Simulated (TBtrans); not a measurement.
# Conductance against thickness: layers of InP(001), P-terminated, between Al(100) leads

Runs of layers of InP(001), P-terminated, between Al(100) leads, by PBE in SIESTA and TBtrans, DZP basis; each point is a run of its own. Spin–orbit coupling is left out. Both spins are treated alike. The vertical scale is logarithmic.

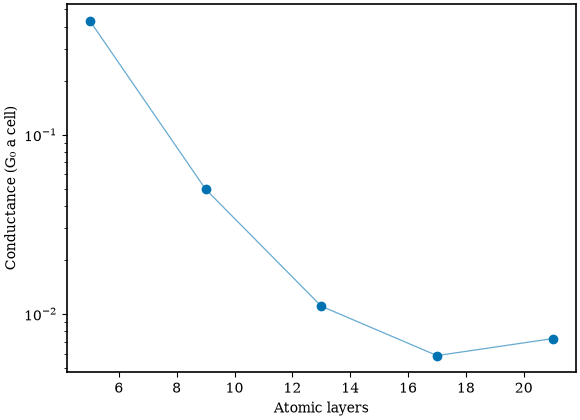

With five layers the conductance is 0.431 G₀ a cell, with 21 it is 0.00728.

| Atomic layers | Conductance (G₀ a cell) |
| --- | --- |
| 5 | 0.431 |
| 9 | 0.0496 |
| 13 | 0.0110 |
| 17 | 0.00585 |
| 21 | 0.00728 |

Unless a measurement is named, the values are calculated.

Measured cost of this study's runs, whether or not they are used above (TBtrans, transmission, PBE, k-mesh 6×6×2, basis DZP), all on 4 MPI ranks of Arm Neoverse V1, shared host:

| formula | atoms | transverse mesh | wall time |
| --- | --- | --- | --- |
| Al26In2P3 | 31 | 12×12 | 2.2 min |
| Al26In4P5 | 35 | 12×12 | 2.3 min |
| Al26In6P7 | 39 | 12×12 | 2.3 min |
| Al26In8P9 | 43 | 12×12 | 2.4 min |
| Al26In10P11 | 47 | 8×8 | 73 s |

Each time is that of one step. Some steps read the files of earlier runs, which need not all be listed here.
